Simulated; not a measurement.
# Nudged elastic band of CH8GeNOSb (part 1 of 2)

CH8GeNOSb, computed with RKS LDA/def2-SVP.

It belongs to a series of runs on one base structure; here: band between the two ends.

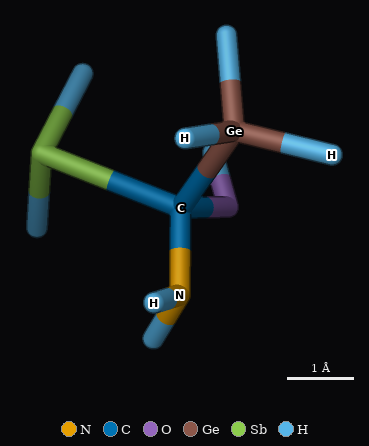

**Figure 1.** The starting structure (stick view, seen at a tilt). Sticks mark near contacts.

Summary:

| quantity | value |
| --- | --- |
| outcome | converged |
| highest image above the start | 0.040 eV |
| highest image above the end | 0.198 eV |
| hardware | 2 threads of Arm Neoverse V1, 24 GiB of memory available, shared host |
| wall time | 3.1 min (CPU time 5.9 min) |
| peak memory | 0.2 GiB |

Remarks:

Whether the highest image is a saddle point, and of what order, was not checked.

The input:
```yaml
crystal:
  periodic: [false, false, false]
  atoms:
    - { symbol: "N", position_ang: [-1.406123, 0.643135, 0.699019] }
    - { symbol: C, position_ang: [-0.362602, 0.07319, -0.048263] }
    - { symbol: O, position_ang: [-0.911206, -0.395329, -1.235224] }
    - { symbol: Ge, position_ang: [0.468495, -1.391024, 0.97617] }
    - { symbol: Sb, position_ang: [1.323716, 1.577799, -0.563295] }
    - { symbol: H, position_ang: [-1.152925, 0.910529, 1.655388] }
    - { symbol: H, position_ang: [-1.891104, 1.407262, 0.207051] }
    - { symbol: H, position_ang: [-0.180115, -0.518223, -1.872513] }
    - { symbol: H, position_ang: [0.973656, -0.875794, 2.348623] }
    - { symbol: H, position_ang: [1.677412, -1.901529, 0.157311] }
    - { symbol: H, position_ang: [-0.544499, -2.538533, 1.181943] }
    - { symbol: H, position_ang: [1.85759, 0.612628, -1.905294] }
    - { symbol: H, position_ang: [0.168105, 2.36119, -1.586115] }
basis:
  gaussian: { orbitals: def2-SVP }
hamiltonian:
  xc: lda
neb:
  order_check: false
  images: 7
  f_tol: 0.05
  max_iterations: 60
  final_atoms:
    - { symbol: "N", position_ang: [-1.17633408, 0.8050621, 0.75264821] }
    - { symbol: C, position_ang: [-0.24893782, 0.12235155, -0.06239069] }
    - { symbol: O, position_ang: [-0.85886153, -0.39228968, -1.2154948] }
    - { symbol: Ge, position_ang: [0.53975815, -1.32887695, 1.00954269] }
    - { symbol: Sb, position_ang: [1.3378782, 1.63070041, -0.4928664] }
    - { symbol: H, position_ang: [-1.90847421, 0.17108677, 1.11170833] }
    - { symbol: H, position_ang: [-1.64290372, 1.5689142, 0.23791684] }
    - { symbol: H, position_ang: [-0.16654822, -0.74634993, -1.80902969] }
    - { symbol: H, position_ang: [1.44537846, -0.8078903, 2.14729104] }
    - { symbol: H, position_ang: [1.3638799, -2.25092485, 0.07816784] }
    - { symbol: H, position_ang: [-0.63771272, -2.14636808, 1.59942643] }
    - { symbol: H, position_ang: [1.80900183, 0.80617925, -1.94804504] }
    - { symbol: H, position_ang: [0.16427575, 2.53370651, -1.39407376] }
  initial_path:
    images:
      - { positions_ang: [[-1.406123, 0.643135, 0.699019], [-0.362602, 0.07319, -0.048263], [-0.911206, -0.395329, -1.235224], [0.468495, -1.391024, 0.97617], [1.323716, 1.577799, -0.563295], [-1.152925, 0.910529, 1.655388], [-1.891104, 1.407262, 0.207051], [-0.180115, -0.518223, -1.872513], [0.973656, -0.875794, 2.348623], [1.677412, -1.901529, 0.157311], [-0.544499, -2.538533, 1.181943], [1.85759, 0.612628, -1.905294], [0.168105, 2.36119, -1.586115]] }
      - { positions_ang: [[-1.38069387, 0.67015588, 0.7169308], [-0.35481158, 0.09821305, -0.05469653], [-0.92079794, -0.36519278, -1.24496172], [0.48259365, -1.37560805, 0.953484], [1.30467008, 1.58676245, -0.55542453], [-1.13324562, 0.87479296, 1.68814602], [-1.9607648, 1.33003774, 0.20455778], [-0.17064566, -0.54180048, -1.86309462], [1.0037539, -0.86023862, 2.32439051], [1.64373939, -1.92561374, 0.12642458], [-0.57576912, -2.49568335, 1.19456554], [1.90253016, 0.59581733, -1.84202129], [0.17984141, 2.37365864, -1.63349952]] }
      - { positions_ang: [[-1.35526474, 0.69717675, 0.73484261], [-0.34702116, 0.12323609, -0.06113006], [-0.93038989, -0.33505657, -1.25469944], [0.4966923, -1.36019211, 0.93079799], [1.28562417, 1.5957259, -0.54755407], [-1.11356624, 0.83905692, 1.72090403], [-2.03042559, 1.25281348, 0.20206456], [-0.16117631, -0.56537796, -1.85367625], [1.03385179, -0.84468325, 2.30015802], [1.61006677, -1.94969849, 0.09553816], [-0.60703924, -2.45283371, 1.20718808], [1.94747032, 0.57900666, -1.77874858], [0.19157783, 2.38612728, -1.68088405]] }
      - { positions_ang: [[-1.32983561, 0.72419763, 0.75275441], [-0.33923075, 0.14825914, -0.06756359], [-0.93998183, -0.30492035, -1.26443716], [0.51079094, -1.34477616, 0.90811199], [1.26657825, 1.60468935, -0.5396836], [-1.09388686, 0.80332088, 1.75366205], [-2.10008639, 1.17558921, 0.19957135], [-0.15170697, -0.58895544, -1.84425787], [1.06394969, -0.82912787, 2.27592552], [1.57639416, -1.97378323, 0.06465174], [-0.63830936, -2.40998406, 1.21981061], [1.99241048, 0.56219599, -1.71547588], [0.20331424, 2.39859592, -1.72826857]] }
      - { positions_ang: [[-1.30440648, 0.7512185, 0.77066621], [-0.33144033, 0.17328219, -0.07399711], [-0.94957377, -0.27478414, -1.27417489], [0.52488959, -1.32936022, 0.88542598], [1.24753234, 1.6136528, -0.53181313], [-1.07420748, 0.76758485, 1.78642006], [-2.16974719, 1.09836495, 0.19707813], [-0.14223763, -0.61253293, -1.83483949], [1.09404758, -0.8135725, 2.25169303], [1.54272155, -1.99786798, 0.03376532], [-0.66957948, -2.36713442, 1.23243315], [2.03735063, 0.54538532, -1.65220317], [0.21505065, 2.41106456, -1.77565309]] }
      - { positions_ang: [[-1.27238838, 0.7646794, 0.76616171], [-0.3108147, 0.16054953, -0.07109551], [-0.92689571, -0.30416052, -1.25950486], [0.52860673, -1.3292394, 0.91645516], [1.2701188, 1.6179147, -0.52207645], [-1.28277416, 0.61846033, 1.61774213], [-2.03803632, 1.21600226, 0.20728781], [-0.14831528, -0.64598718, -1.82838704], [1.1818803, -0.81215195, 2.22559254], [1.49801114, -2.0611322, 0.04486595], [-0.66161279, -2.31194283, 1.32418147], [1.98026343, 0.6105838, -1.72616364], [0.20235693, 2.44172505, -1.68025826]] }
      - { positions_ang: [[-1.24037028, 0.7781403, 0.76165721], [-0.29018907, 0.14781687, -0.0681939], [-0.90421765, -0.33353691, -1.24483484], [0.53232387, -1.32911858, 0.94748433], [1.29270527, 1.6221766, -0.51233977], [-1.49134084, 0.46933581, 1.44906419], [-1.90632545, 1.33363957, 0.21749749], [-0.15439292, -0.67944143, -1.82193459], [1.26971302, -0.8107314, 2.19949204], [1.45330073, -2.12439641, 0.05596658], [-0.6536461, -2.25675125, 1.41592979], [1.92317623, 0.67578229, -1.80012411], [0.1896632, 2.47238553, -1.58486343]] }
      - { positions_ang: [[-1.20835218, 0.7916012, 0.75715271], [-0.26956345, 0.13508421, -0.06529229], [-0.88153959, -0.36291329, -1.23016482], [0.53604101, -1.32899776, 0.97851351], [1.31529173, 1.62643851, -0.50260309], [-1.69990752, 0.32021129, 1.28038626], [-1.77461459, 1.45127689, 0.22770716], [-0.16047057, -0.71289568, -1.81548214], [1.35754574, -0.80931085, 2.17339154], [1.40859031, -2.18766063, 0.06706721], [-0.64567941, -2.20155966, 1.50767811], [1.86608903, 0.74098077, -1.87408457], [0.17696947, 2.50304602, -1.4894686]] }
      - { positions_ang: [[-1.17633408, 0.8050621, 0.75264821], [-0.24893782, 0.12235155, -0.06239069], [-0.85886153, -0.39228968, -1.2154948], [0.53975815, -1.32887695, 1.00954269], [1.3378782, 1.63070041, -0.4928664], [-1.90847421, 0.17108677, 1.11170833], [-1.64290372, 1.5689142, 0.23791684], [-0.16654822, -0.74634993, -1.80902969], [1.44537846, -0.8078903, 2.14729104], [1.3638799, -2.25092485, 0.07816784], [-0.63771272, -2.14636808, 1.59942643], [1.80900183, 0.80617925, -1.94804504], [0.16427575, 2.53370651, -1.39407376]] }
```

Launched with:
```bash
dft run input.yaml --threads 2 --pin off --max-ram 3072MiB --backend cpu --events-out ev --progress --plain --runs-dir out
```

What the program printed:
```
Engine: dft, aarch64-unknown-linux-gnu
Functional definition: SPW92
  exchange = slater_x
  correlation = pw_c
1604 factors; their error is unknown
mean field evaluation 1: about -67602.9756 eV, gradient 7.4e1 eV
mean field evaluation 2: about -67450.1971 eV, gradient 2.2e2 eV
mean field evaluation 4: about -67613.3201 eV, gradient 2.3e1 eV
mean field evaluation 8: about -67614.4805 eV, gradient 1.8e-1 eV
mean field evaluation 16: about -67614.4121 eV, gradient 2.1e-3 eV
mean field -67614.41207923 eV, -2484.7838132170 hartree, gradient 2.1e-5 eV, S^2 0.000000; 0 other end points of the search recorded, 0 dependent functions left out
the calculation of the forces begins
reference -67614.41211861 eV, -2484.7838146642 hartree; 42, 42 occupied and 98, 98 virtual orbitals, 1604 factors
1604 factors; their error is unknown
mean field evaluation 32: about -67614.5695 eV, gradient 4.0e-2 eV
mean field -67614.56949037 eV, -2484.7895979697 hartree, gradient 5.7e-5 eV, S^2 0.000000; 0 other end points of the search recorded, 0 dependent functions left out
[... from here on the field's lines of each further geometry are left out, up to the last ...]
NEB iter   1: max|band force component| = 1.945e1 eV/Å  barrier→ = 2.0229 eV  barrier← = 2.1803 eV  Δτ_max = 0.2000 Å  (271 SCF iters)
NEB iter   2: max|band force component| = 1.861e0 eV/Å  barrier→ = 0.2331 eV  barrier← = 0.3905 eV  Δτ_max = 0.2000 Å  (231 SCF iters)
NEB iter   3: max|band force component| = 1.007e0 eV/Å  barrier→ = 0.1162 eV  barrier← = 0.2736 eV  Δτ_max = 0.1974 Å  (215 SCF iters)
NEB iter   4: max|band force component| = 1.162e0 eV/Å  barrier→ = 0.0658 eV  barrier← = 0.2232 eV  Δτ_max = 0.1017 Å  (206 SCF iters)
NEB iter   5: max|band force component| = 6.349e-1 eV/Å  barrier→ = 0.0501 eV  barrier← = 0.2075 eV  Δτ_max = 0.1017 Å  (212 SCF iters)
NEB iter   6: max|band force component| = 5.815e-1 eV/Å  barrier→ = 0.0426 eV  barrier← = 0.2000 eV  Δτ_max = 0.0583 Å  (218 SCF iters)
NEB iter   7: max|band force component| = 3.234e-1 eV/Å  barrier→ = 0.0383 eV  barrier← = 0.1957 eV  CI = image 3  Δτ_max = 0.0868 Å  (217 SCF iters)
NEB iter   8: max|band force component| = 1.407e-1 eV/Å  barrier→ = 0.0412 eV  barrier← = 0.1986 eV  CI = image 3  Δτ_max = 0.0250 Å  (211 SCF iters)
NEB iter   9: max|band force component| = 8.433e-2 eV/Å  barrier→ = 0.0404 eV  barrier← = 0.1978 eV  CI = image 3  Δτ_max = 0.0219 Å  (220 SCF iters)
the calculation of the forces begins
reference -67614.56671533 eV, -2484.7894959890 hartree; 42, 42 occupied and 98, 98 virtual orbitals, 1604 factors
1604 factors; their error is unknown
mean field evaluation 768: about -67614.4422 eV, gradient 1.9e-1 eV
mean field -67614.37203986 eV, -2484.7823417972 hartree, gradient 1.9e-5 eV, S^2 0.000000; 1 other end points of the search recorded, 0 dependent functions left out
the calculation of the forces begins
reference -67614.37207964 eV, -2484.7823432592 hartree; 42, 42 occupied and 98, 98 virtual orbitals, 1604 factors
NEB iter  10: max|band force component| = 3.516e-2 eV/Å  barrier→ = 0.0400 eV  barrier← = 0.1975 eV  CI = image 3  Δτ_max = 0.0000 Å  (422 SCF iters)
```

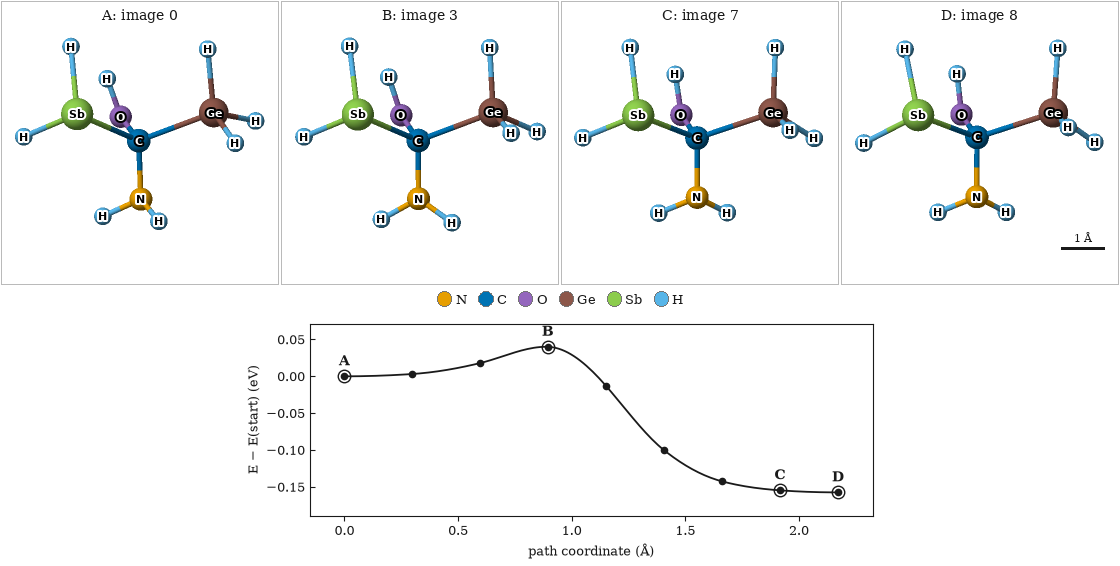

**Figure 2.** Images of the last band (counted from 0; ball-and-stick, seen at a tilt) above the energy along the path; the line is a cubic interpolation that uses the forces. The highest image is number 3, 0.040 eV above the start and 0.197 eV above the end (the climbing image); the end lies 0.157 eV below the start. The path is 2.17 Å long. The band converged in 10 iterations.
